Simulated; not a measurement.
# CH4Si: a changed input and its effect

System: CH4Si, SMILES C[SiH].
Method of run A: RKS PBE0-D4/def2-TZVP.

Text and figures count atoms from 1; the logs count them from 0 in places.

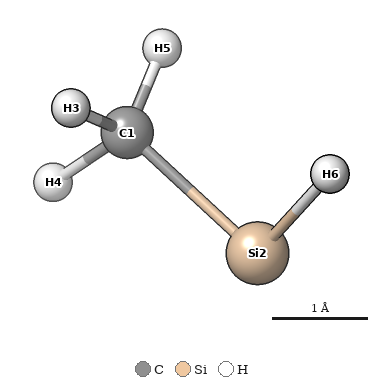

Figure 1. The structure (ball-and-stick view, seen at an oblique angle; atoms are numbered from 1 in the order of the input). Bond lengths as drawn: C–H 1.04 to 1.29 Å, C–Si 1.91 Å and H–Si 1.53 Å.

Input, run A:
```yaml
crystal:
  periodic: [false, false, false]
  atoms:
    - { symbol: C, position_ang: [-0.117301, -0.348161, -0.380756] }
    - { symbol: Si, position_ang: [0.921213, 0.212607, 1.1261] }
    - { symbol: H, position_ang: [-1.130157, -0.466044, -0.176155] }
    - { symbol: H, position_ang: [0.326417, -1.497246, -0.767291] }
    - { symbol: H, position_ang: [-0.042144, 0.29712, -1.197144] }
    - { symbol: H, position_ang: [0.216871, 1.550744, 1.384215] }
basis:
  gaussian: { orbitals: def2-TZVP }
hamiltonian:
  xc: pbe0
  dispersion: d4
output:
  forces: true
```

Command:
```bash
dft run input.yaml --threads 1 --pin off --max-ram 2560MiB --backend cpu --events-out ev --progress --plain --runs-dir out
```

Hardware: 1 thread of Arm Neoverse V1, 24 GiB of memory available, shared host.

Output (run A):
```
Engine: dft, aarch64-unknown-linux-gnu
Functional definition: PBE0
  parameter a = 0.25
  parameter kappa = 0.804
  parameter beta = 0.06672455060314922
  exchange = (1 - a)*pbe_x(kappa = kappa, mu = beta*pi^2/3) + a*exact_x
  correlation = pbe_c(beta = beta)
624 factors; their error is unknown
mean field evaluation 1: about -8967.3946 eV, gradient 5.0e1 eV
mean field evaluation 2: about -8962.9050 eV, gradient 5.9e1 eV
mean field evaluation 4: about -8973.2002 eV, gradient 9.6e-1 eV
mean field evaluation 8: about -8973.2316 eV, gradient 2.1e-1 eV
mean field -8973.23164882 eV, -329.7601808192 hartree, gradient 7.1e-5 eV, S^2 0.000000; 0 other end points of the search recorded, 0 dependent functions left out
the calculation of the forces begins
reference -8973.23167395 eV, -329.7601817429 hartree; 12, 12 occupied and 80, 80 virtual orbitals, 624 factors
Total energy: -8973.29791187 eV, -329.7626159416 hartree
Atom 0 at    -0.117301    -0.348161    -0.380756 Å, force     3.298887    -4.122643     0.249092 eV/Å
Atom 1 at     0.921213     0.212607     1.126100 Å, force    -0.059337    -0.129485    -0.156061 eV/Å
Atom 2 at    -1.130157    -0.466044    -0.176155 Å, force    -2.036776    -0.282354     0.525597 eV/Å
Atom 3 at     0.326417    -1.497246    -0.767291 Å, force    -1.348156     3.345286     1.065084 eV/Å
Atom 4 at    -0.042144     0.297120    -1.197144 Å, force     0.255186     1.239853    -1.533948 eV/Å
Atom 5 at     0.216871     1.550744     1.384215 Å, force    -0.109805    -0.050656    -0.149766 eV/Å
Dipole moment:    -0.158966    -0.002340    -0.168166 e Å
```

The input of run B differs as follows (lines with − go, lines with + come):
```diff
-    - { symbol: C, position_ang: [-0.117301, -0.348161, -0.380756] }
-    - { symbol: Si, position_ang: [0.921213, 0.212607, 1.1261] }
-    - { symbol: H, position_ang: [-1.130157, -0.466044, -0.176155] }
-    - { symbol: H, position_ang: [0.326417, -1.497246, -0.767291] }
-    - { symbol: H, position_ang: [-0.042144, 0.29712, -1.197144] }
-    - { symbol: H, position_ang: [0.216871, 1.550744, 1.384215] }
+    - { symbol: C, position_ang: [-0.080647, -0.377763, -0.365486] }
+    - { symbol: Si, position_ang: [0.916638, 0.209572, 1.119066] }
+    - { symbol: H, position_ang: [-1.179159, -0.382574, -0.063663] }
+    - { symbol: H, position_ang: [0.150602, -1.228964, -0.749674] }
+    - { symbol: H, position_ang: [-0.013145, 0.429166, -1.163899] }
+    - { symbol: H, position_ang: [0.103409, 1.504222, 1.234901] }
```

Predict how the results change.

With the same method and basis, run B lies 4.1 kcal/mol lower. The largest force goes from 5.286 to 7.027 eV/Å.

Output (run B):
```
Engine: dft, aarch64-unknown-linux-gnu
Functional definition: PBE0
  parameter a = 0.25
  parameter kappa = 0.804
  parameter beta = 0.06672455060314922
  exchange = (1 - a)*pbe_x(kappa = kappa, mu = beta*pi^2/3) + a*exact_x
  correlation = pbe_c(beta = beta)
624 factors; their error is unknown
mean field evaluation 1: about -8967.2088 eV, gradient 5.2e1 eV
mean field evaluation 2: about -8963.2739 eV, gradient 5.9e1 eV
mean field evaluation 4: about -8973.3780 eV, gradient 1.0e0 eV
mean field evaluation 8: about -8973.4104 eV, gradient 2.1e-1 eV
mean field -8973.41045737 eV, -329.7667519121 hartree, gradient 5.8e-5 eV, S^2 0.000000; 0 other end points of the search recorded, 0 dependent functions left out
the calculation of the forces begins
reference -8973.41048199 eV, -329.7667528169 hartree; 12, 12 occupied and 80, 80 virtual orbitals, 624 factors
Total energy: -8973.47650891 eV, -329.7691792615 hartree
Atom 0 at    -0.080647    -0.377763    -0.365486 Å, force    -2.661926     6.230461     1.863775 eV/Å
Atom 1 at     0.916638     0.209572     1.119066 Å, force    -0.008316     0.085360     0.057812 eV/Å
Atom 2 at    -1.179159    -0.382574    -0.063663 Å, force     1.101997     0.040367    -0.336578 eV/Å
Atom 3 at     0.150602    -1.228964    -0.749674 Å, force     1.597293    -5.576020    -2.431220 eV/Å
Atom 4 at    -0.013145     0.429166    -1.163899 Å, force    -0.112761    -0.763690     0.774910 eV/Å
Atom 5 at     0.103409     1.504222     1.234901 Å, force     0.083712    -0.016477     0.071300 eV/Å
Dipole moment:    -0.151990    -0.042929    -0.191895 e Å
```

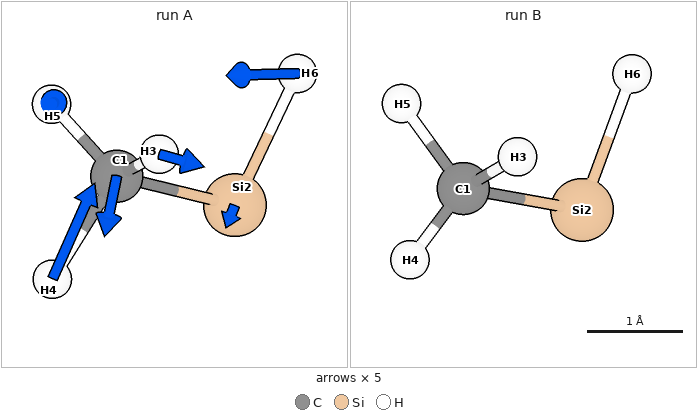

Figure 2. The two input geometries at one scale (ball-and-stick view, seen at a tilt). The blue arrows on the first give the shifts of the atoms after the best rigid fit, magnified 5 times. H4 moves most after the best rigid fit: 0.22 Å. Largest moves by element: H 0.22 Å, C 0.14 Å, Si 0.05 Å. Among the contacts that change: C1–H4 1.291 → 0.962 Å, C1–H3 1.040 → 1.139 Å, C1–Si2 1.914 → 1.882 Å.

The two runs side by side:

| quantity | run A | run B |
| --- | --- | --- |
| outcome | converged | converged |
| total energy (hartree) | −329.762616 | −329.769179 |
| largest force (eV/Å) | 5.286 | 7.027 |
| basis functions | 92 | 92 |
| wall time (shared host) | 1.5 s | 1.6 s |
